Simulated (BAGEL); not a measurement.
# HNO3 (nitric acid): B3LYP/6-31G(d) (density fitting with cc-pvqz-jkfit, spherical functions)

Aim: the energy change on altering one bond length of HNO3 (nitric acid) at B3LYP/6-31G* (density fitting with cc-pvqz-jkfit, spherical functions), from 2 runs. 

The results are computed with BAGEL 1.2.2.

2 further runs of the same task are left out: 2 set aside as unsound or not needed.

### 1 The system as given

The species is HNO3 (5 atoms), meant as a singlet with charge 0. As SMILES, `O=[N+]([O-])O`. The shape is that of a PBE0-D4/def2-TZVP optimisation. This is one conformer, not always the lowest.

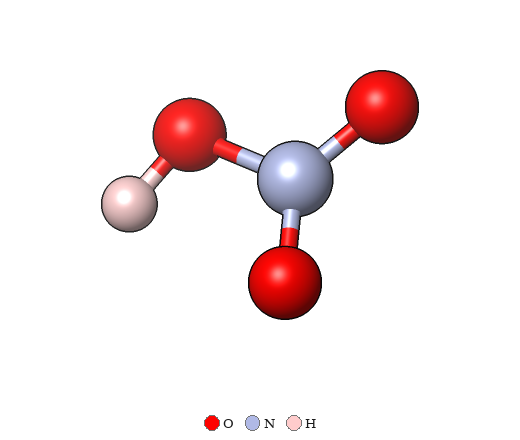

Viewed from a chosen angle; oxygen red, nitrogen light blue, hydrogen pink.

### 2 A single-point energy at B3LYP/6-31G(d) (density fitting with cc-pvqz-jkfit, spherical functions)

File input.json:

```json
{ "bagel": [

{
  "title": "molecule",
  "basis": "6-31gs.json",
  "df_basis": "cc-pvqz-jkfit",
  "angstrom": true,
  "geometry": [
    { "atom": "O", "xyz": [    1.317870,   -0.315800,    0.746500 ] },
    { "atom": "N", "xyz": [    0.253090,   -0.279730,    0.226190 ] },
    { "atom": "O", "xyz": [   -0.596440,   -1.123960,    0.141450 ] },
    { "atom": "O", "xyz": [   -0.044080,    0.932950,   -0.373960 ] },
    { "atom": "H", "xyz": [   -0.930440,    0.786540,   -0.740170 ] }
  ]
},
{ "title": "ks", "xc_func": "b3lyp" },
{ "title": "print", "file": "orbitals.molden", "orbitals": true }

]}
```

The basis set 6-31G* is read from a file made from the Basis Set Exchange's data (not shown).

The run is started by

```
$ BAGEL_NUM_THREADS=1 BAGEL input.json > input.out
```

What it wrote:

```text
* using 1 threads per process

  ===============================================================
  ===============================================================

  *** Geometry ***

  { "atom" : "O", "xyz" : [      2.490413,     -0.596776,      1.410681 ] },
  { "atom" : "N", "xyz" : [      0.478271,     -0.528613,      0.427437 ] },
  { "atom" : "O", "xyz" : [     -1.127108,     -2.123977,      0.267302 ] },
  { "atom" : "O", "xyz" : [     -0.083299,      1.763020,     -0.706682 ] },
  { "atom" : "H", "xyz" : [     -1.758277,      1.486345,     -1.398719 ] },

  Number of auxiliary basis functions:      475

  Since a DF basis is specified, we compute 2- and 3-index integrals:
    o Being stored without compression. Storage requirement is 0.013 GB

  Number of basis functions:       58
  Number of electrons      :       32

    * METHOD: MOLECULE                             0.12

  *** Kohn-Sham DFT ***

    * Removing 8490 points whose weight is below 1.00e-10
    * Grid points: 66040

  === Nuclear Repulsion ===
   127.6359633179

       - DIIS with orbital gradients will be used.

  === KS iteration (b3lyp / 6-31gs.json) ===
      0       -256.74101124          0.17668103           0.12
      1       -242.34950258          0.26322054           0.09
      2       -247.05901410          0.19654485           0.08
      3       -271.20113507          0.17744914           0.08
      4       -279.41074430          0.08445752           0.08
      5       -278.01428498          0.09545118           0.08
      6       -280.00483667          0.05652822           0.08
      7       -280.36463103          0.04557474           0.08
      8       -280.58690124          0.03623435           0.10
      9       -280.84725258          0.01012427           0.12
     10       -280.87044271          0.00281876           0.09
     11       -280.87193434          0.00061897           0.09
     12       -280.87201164          0.00025136           0.09
     13       -280.87202451          0.00009722           0.09
     14       -280.87202649          0.00001715           0.09
     15       -280.87202654          0.00001001           0.09
     16       -280.87202656          0.00000571           0.09
     17       -280.87202657          0.00000145           0.09
     18       -280.87202657          0.00000030           0.09
     19       -280.87202657          0.00000012           0.09
     20       -280.87202657          0.00000012           0.09
     21       -280.87202657          0.00000002           0.09
     22       -280.87202657          0.00000003           0.10
     23       -280.87202657          0.00000000           0.10
    * SCF iteration converged.

    * Permanent dipole moment:
           (    0.683928,    -0.419896,     0.484222) a.u.

    * METHOD: KS                                   2.37

    * METHOD: PRINT                                0.00

  ===============================================================
```

Run time: 2.8 s. Hardware: 1 thread of Intel Xeon 6975P-C (Granite Rapids), shared host; peak memory 0.21 GiB.

### 3 The distorted shape

File input.json:

```json
{ "bagel": [

{
  "title": "molecule",
  "basis": "6-31gs.json",
  "df_basis": "cc-pvqz-jkfit",
  "angstrom": true,
  "geometry": [
    { "atom": "O", "xyz": [    1.997491,    0.359581,    0.814292 ] },
    { "atom": "N", "xyz": [    0.932711,    0.395651,    0.293982 ] },
    { "atom": "O", "xyz": [   -0.596440,   -1.123960,    0.141450 ] },
    { "atom": "O", "xyz": [    0.635541,    1.608331,   -0.306168 ] },
    { "atom": "H", "xyz": [   -0.250819,    1.461921,   -0.672378 ] }
  ]
},
{
  "title": "ks",
  "xc_func": "b3lyp"
},
{
  "title": "print",
  "file": "orbitals.molden",
  "orbitals": true
}

]}
```

The basis set 6-31G* is read from a file made from the Basis Set Exchange's data (not shown).

The run is started by

```
$ BAGEL_NUM_THREADS=1 BAGEL input.json > input.out
```

What it wrote:

```text
* using 1 threads per process

  ===============================================================
  ===============================================================

  *** Geometry ***

  { "atom" : "O", "xyz" : [      3.774711,      0.679510,      1.538789 ] },
  { "atom" : "N", "xyz" : [      1.762568,      0.747672,      0.555545 ] },
  { "atom" : "O", "xyz" : [     -1.127108,     -2.123977,      0.267302 ] },
  { "atom" : "O", "xyz" : [      1.200998,      3.039305,     -0.578574 ] },
  { "atom" : "H", "xyz" : [     -0.473979,      2.762630,     -1.270610 ] },

  Number of auxiliary basis functions:      475

  Since a DF basis is specified, we compute 2- and 3-index integrals:
    o Being stored without compression. Storage requirement is 0.013 GB

  Number of basis functions:       58
  Number of electrons      :       32

    * METHOD: MOLECULE                             0.12

  *** Kohn-Sham DFT ***

    * Removing 7329 points whose weight is below 1.00e-10
    * Grid points: 67201

  === Nuclear Repulsion ===
   107.3566479299

       - DIIS with orbital gradients will be used.

  === KS iteration (b3lyp / 6-31gs.json) ===
      0       -242.20789012          0.14923358           0.12
      1       -144.88967076          0.15232435           0.10
      2       -243.85906016          0.18475693           0.09
      3       -254.16954736          0.15992994           0.08
      4       -254.57506488          0.16475604           0.08
      5       -257.34335710          0.15395950           0.08
      6       -258.80674329          0.14664468           0.08
      7       -145.16015021          0.15116034           0.08
      8       -261.73797774          0.13012576           0.10
      9       -255.43244568          0.15384708           0.16
     10       -256.09518661          0.15044806           0.09
     11       -268.84473080          0.12588028           0.09
     12       -268.56588322          0.13840824           0.10
     13       -203.58744303          0.38809214           0.10
     14       -244.76034996          0.17466248           0.10
     15       -278.23893673          0.09765682           0.09
     16       -278.70799656          0.07009106           0.09
     17       -280.59347133          0.01845954           0.09
     18       -280.43449944          0.03171528           0.10
     19       -280.69117593          0.00532726           0.10
     20       -280.69952412          0.00394707           0.11
     21       -280.70235731          0.00075215           0.12
     22       -280.70251773          0.00032595           0.09
     23       -280.70255250          0.00005383           0.09
     24       -280.70255602          0.00002699           0.09
     25       -280.70255744          0.00002170           0.09
     26       -280.70255779          0.00002974           0.09
     27       -280.70255800          0.00001563           0.09
     28       -280.70255818          0.00001005           0.09
     29       -280.70255825          0.00000550           0.09
     30       -280.70255830          0.00000280           0.09
     31       -280.70255831          0.00000222           0.09
     32       -280.70255832          0.00000243           0.09
     33       -280.70255832          0.00000189           0.09
     34       -280.70255832          0.00000116           0.09
     35       -280.70255832          0.00000069           0.09
     36       -280.70255832          0.00000034           0.09
     37       -280.70255832          0.00000026           0.09
     38       -280.70255832          0.00000025           0.11
     39       -280.70255832          0.00000023           0.09
     40       -280.70255832          0.00000016           0.08
     41       -280.70255832          0.00000010           0.08
     42       -280.70255832          0.00000007           0.08
     43       -280.70255832          0.00000003           0.09
     44       -280.70255832          0.00000002           0.08
     45       -280.70255832          0.00000002           0.08
     46       -280.70255832          0.00000002           0.08
     47       -280.70255832          0.00000001           0.08
    * SCF iteration converged.

    * Permanent dipole moment:
           (    0.060094,    -0.975375,     0.397568) a.u.

    * METHOD: KS                                   4.64

    * METHOD: PRINT                                0.00

  ===============================================================
```

Run time: 5.1 s. Hardware: 1 thread of Intel Xeon 6975P-C (Granite Rapids), shared host; peak memory 0.21 GiB.

### 4 Outcome

At B3LYP/6-31G* (density fitting with cc-pvqz-jkfit, spherical functions):

```
                                                         quantity          value
                                        first shape: total energy  -280.87203 Eh
                                       first shape: dipole moment         2.38 D
                                         first shape: HOMO energy       -8.84 eV
                                         first shape: LUMO energy       -1.80 eV
                                       first shape: HOMO–LUMO gap        7.04 eV
                                    distorted shape: total energy  -280.70256 Eh
                                   distorted shape: dipole moment         2.68 D
                                     distorted shape: HOMO energy       -7.50 eV
                                     distorted shape: LUMO energy       -4.63 eV
                                   distorted shape: HOMO–LUMO gap        2.87 eV
energy change with the N2–O3 bond stretched from 1.201 to 2.161 Å       4.611 eV
```

One bond (distorted shape) is far stretched, which a spin-restricted single reference describes badly; a broken-symmetry solution may lie lower. With the N2–O3 bond stretched from 1.201 to 2.161 Å the energy rises by 4.61 eV (106 kcal/mol). The first shape isn't relaxed at this level, so the change isn't measured from a minimum. A restricted reference can't describe the breaking bond well at this length.
